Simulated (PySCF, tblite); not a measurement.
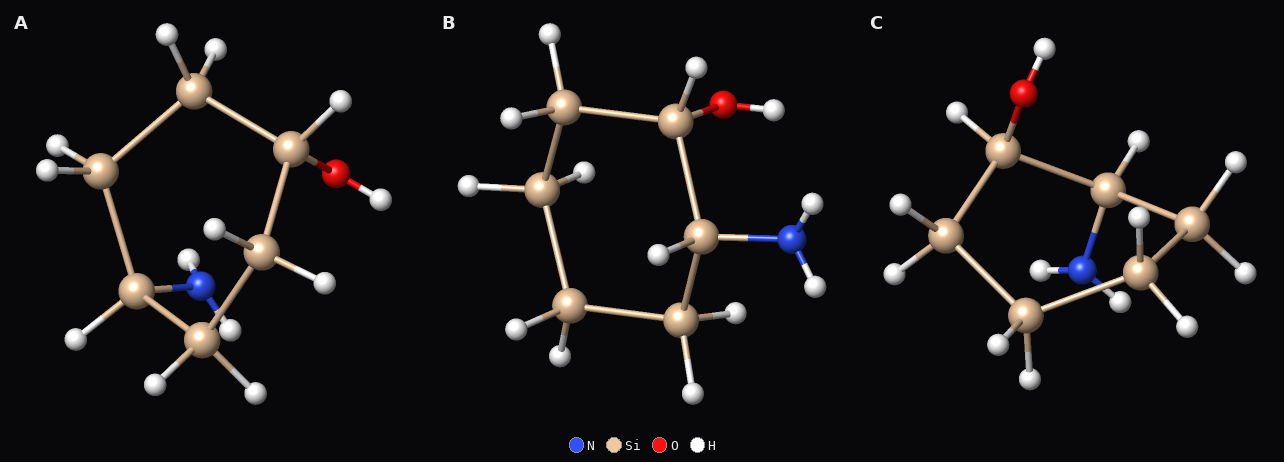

(Drawn from a calculation with PySCF and tblite.)

```xyz
21
charge 0, multiplicity 1
N    -3.2522    0.4869   -0.0536
Si   -1.6201    0.6881    0.5051
Si   -0.4367    1.6906   -1.2312
Si    1.8605    1.5668   -0.8969
Si    2.6702   -0.5400   -0.3224
Si    1.4577   -1.5325    1.3989
Si   -0.8241   -1.4298    1.0343
O    -0.8852   -2.3368   -0.3364
H    -3.9121   -0.0070    0.5278
H    -3.7185    1.2708   -0.4831
H    -1.5584    1.5551    1.7110
H    -0.8848    3.0697   -1.5000
H    -0.7601    1.0187   -2.5034
H     2.5875    2.1333   -2.0432
H     2.2077    2.5024    0.1887
H     2.6281   -1.3937   -1.5218
H     4.1113   -0.4778   -0.0244
H     1.9381   -2.8877    1.7077
H     1.7456   -0.7936    2.6447
H    -1.6710   -2.1277    2.0298
H    -1.6924   -2.4387   -0.8321
```

Which panel shows the molecule in this file?

Answer. B. The file holds H13NOSi6, `N[Si@@H]1[SiH2][SiH2][SiH2][SiH2][Si@@H]1O`.

Wall-clock times with 21 atoms in the input: PySCF, 63 s, on one thread of Arm Neoverse V2. The times give a sense of scale. The hosts were shared with other jobs, which can slow a run.
